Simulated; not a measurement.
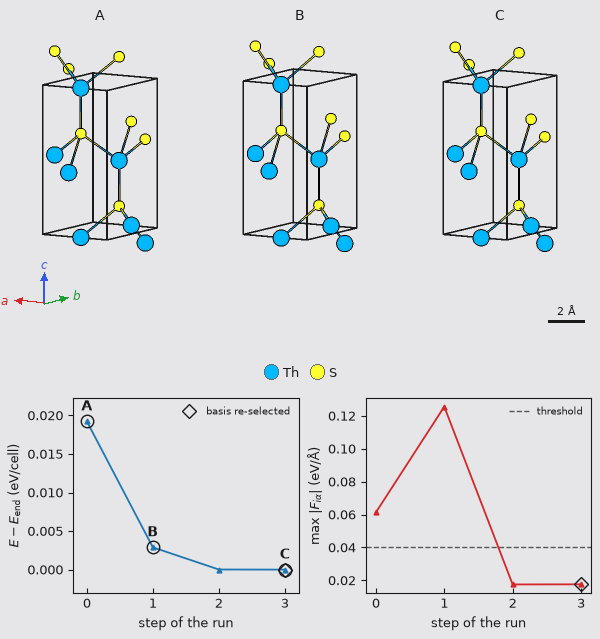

Frames of a relaxation of a crystal of ThS (built on the wurtzite type) (coarse preliminary run), marked on the history of the run. The picture is a ball-and-stick view of the cell of the calculation, seen from a free direction.

Case: volume 28.102 Å^3/atom.

Theory: DFT LDA, scalar-relativistic, plane waves, PAW.

The input:
```yaml
crystal:
  lattice:
    - [3.8425640775, 0.0, 0.0]
    - [-1.9212820388, 3.3277581067, 0.0]
    - [0.0, 0.0, 8.790699578]
  atoms:
    - { symbol: Th, position: [0.6666666667, 0.3333333333, -0.0348182155] }
    - { symbol: Th, position: [0.3333333333, 0.6666666667, 0.4651817845] }
    - { symbol: S, position: [0.6666666667, 0.3333333333, 0.6600182155] }
    - { symbol: S, position: [0.3333333333, 0.6666666667, 0.1600182155] }
basis:
  ecutwfc: 420
  ecutrho_ratio: 4
kpoints:
  mp_grid: { grid: [6, 6, 4] }
hamiltonian:
  xc: lda
scf:
  occupations: { method: gaussian, width: 0.05 }
output:
  forces: true
  stress: true
  eigenvalues: true
relax:
  f_tol: 0.04
  max_steps: 40
  cell: { stress_tol: 0.4, fix: [volume] }
```

Launched with:
```bash
dft run input.yaml --threads 4 --pin off --max-ram 4096MiB --backend cpu --events-out ev --progress --plain --runs-dir out
```

Q: Describe the path.

A: The largest moves relative to the cell, 0.014 Å, are those of Th1, Th2, S3 and S4. Th1 goes along −c. By element the largest moves are Th 0.014 Å, S 0.014 Å. The drawn cell changes at constant volume: a = b 3.843 → 3.802 Å (−1.1 %), c 8.791 → 8.980 Å (+2.2 %). Among the contacts that change: Th1–S3 2.683 → 2.712 Å, Th1–S4 2.803 → 2.825 Å. The space group stays P6_3mc (No. 186). After 2 accepted moves (3 points after the start) the energy has fallen by 19.2 meV per cell of the calculation. Largest force component: 0.061 eV/Å at the start, 0.018 eV/Å at the end. Pressure: −1.96 GPa at the start and −2.99 GPa at the end. The SCF was repeated once at an unchanged geometry on a basis and grid sized afresh for the cell, which shifted the energy by less than 0.05 meV per cell of the calculation at most. Cost: 11 s on 4 threads of Arm Neoverse N1 (shared host), peak memory 0.39 GiB. From step 0 to 1: Th and S atoms move most (0.02 Å), energy −16.3 meV per cell of the calculation. From step 1 to 3: energy −2.9 meV per cell of the calculation.
